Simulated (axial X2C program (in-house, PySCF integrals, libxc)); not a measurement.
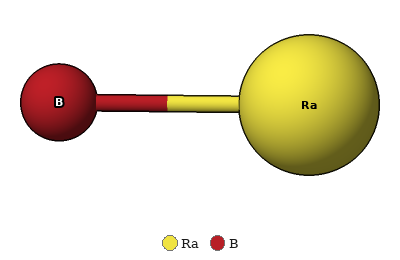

*The molecule at the reference distance of 2.821 Å.*

RaB⁺: relativistic diatomic calculation

RaB⁺, single determinant with M_S = 0 and |Λ| = 1 (not the lowest found). Computed at this level: PBE0, spin-free X2C-1e, Ra dyall-cv3z, B dyall-v3z (cores contracted) (axial X2C program (in-house, PySCF integrals, libxc)).

Summary:

| quantity | value |
| --- | --- |
| outcome | converged |
| bond length rₑ | 2.811 Å |
| ωₑ | 344.6 cm⁻¹ |
| energy at the minimum | −25006.03308 hartree |
| depth below the fragments | 0.81 eV |
| largest ⟨S²⟩ along the curve | 1.01 |
| hardware | 1 CPU thread, shared host |
| wall time | 10 s |

Notes:

⟨S²⟩ reaches 1.01 where a pure state of this multiplicity has 0.00, so the determinant is spin-contaminated. Caveats: 5 of the 10 points asked for were kept.

Input:
```
{"zs": [88, 5], "q": 1, "bas": ["dyall-cv3z", "dyall-v3z"], "levels": ["PBE0", "HF", "LDA"], "cc": true, "r0": 2.86, "thr": -2.0, "nmax": 90, "npts": 10, "nst": 2, "ntry": 6}
```

The line is the task of a batch: nuclear charges, charge, bases, the levels to run, a first guess of the distance and further settings. This report covers PBE0 without spin-orbit coupling. The log is that of the reference distance 2.821 Å.

Launched within a batch (the task file carries these settings):
```bash
python <driver script> task.json out
```

The program's output:
```
spin-free X2C-1e  PBE0
basis functions 221  fitting functions 1203  grid points 5083
iter        total energy     max residual
   1     -25005.803241912     3.10e+00
   2     -25006.032151970     5.83e-03
   3     -25006.031865872     7.29e-03
   4     -25006.033066553     5.32e-04
   5     -25006.033075941     3.83e-04
   6     -25006.033077847     1.05e-04
   7     -25006.033078171     2.31e-05
   8     -25006.033078260     2.37e-05
   9     -25006.033078294     7.56e-06
  10     -25006.033078301     2.50e-06
  11     -25006.033078301     4.62e-07
converged
one-electron -34171.67831070  Coulomb 9534.48086780  exact exchange -111.15400453  xc functional -340.21901932  nuclear repulsion 82.53738845
```

The points of the curve:

```tsv
R (Å)	E (hartree)	dipole (D; origin at the first atom, positive when the second is positive)	highest filled (eV)	lowest empty (eV)
2.652	−25006.030508	−3.74	−8.66	−6.66
2.736	−25006.032574	−3.85	−8.51	−6.53
2.821	−25006.033078	−3.92	−8.38	−6.41
2.920	−25006.032198	−3.94	−8.25	−6.46
3.018	−25006.030208	−3.90	−8.16	−6.51
```

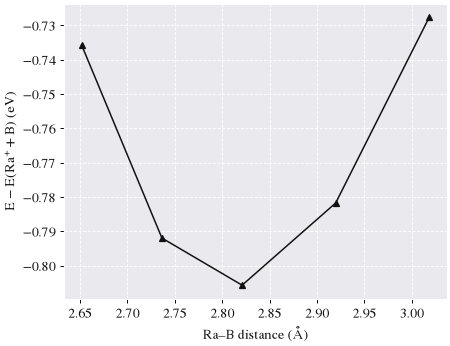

*Energy at 5 bond lengths, for one set of occupations held fixed; the line joins the points.*

A polynomial of degree 3 through 5 points gives rₑ = 2.811 Å, ωₑ = 344.6 cm⁻¹ and Bₑ = 0.2033 cm⁻¹. The minimum lies 0.81 eV below Ra⁺ + B, each computed as one determinant at the same level.

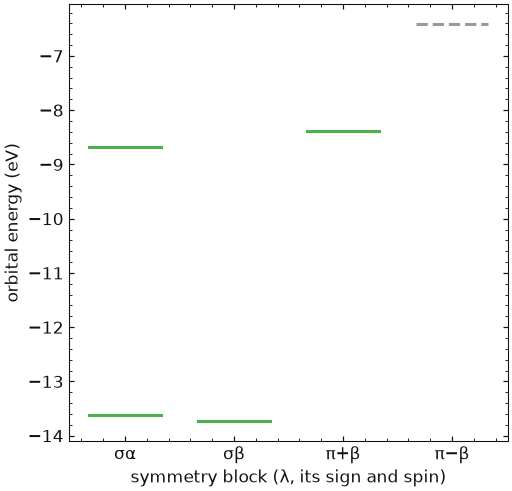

*Orbital energies near the frontier at 2.82 Å, filled (solid) and empty (dashed); a label such as π−α means λ = −1 and α spin.*

The highest filled orbital (π+β; 69 % B p, 24 % Ra d) lies at −8.38 eV, the lowest empty one (π−β; 60 % B p, 34 % Ra d) at −6.41 eV.
